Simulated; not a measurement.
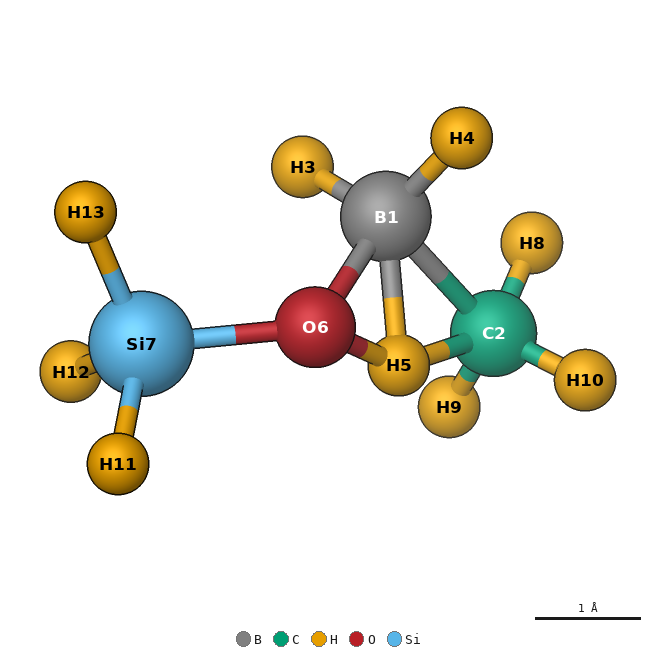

Simulated data, not a measurement (program: the program).

Orthographic view with a scale bar. Geometry: start.

Write Cartesian coordinates in Å in the frame of the picture: x to the right, y up, z towards the viewer, origin at the mean of the atomic positions.

```xyz
13
CH9BOSi
B    0.50   0.85  -0.10
C    1.53  -0.27  -1.00
H   -0.30   1.32  -0.89
H    1.22   1.60   0.51
H    0.62  -0.57  -0.02
O   -0.18  -0.21   0.85
Si  -1.84  -0.37   1.07
H    1.89   0.60  -1.58
H    1.10  -0.97  -1.74
H    2.40  -0.72  -0.51
H   -2.06  -1.52   1.99
H   -2.51  -0.63  -0.24
H   -2.37   0.89   1.66
```

Run time: a run of the PBE0-D4/def2-SVP calculation behind this (13 atoms in its input) needed 1.9 min of wall time on 4 threads of Arm Neoverse N1. The host was shared, and the program was a development build.
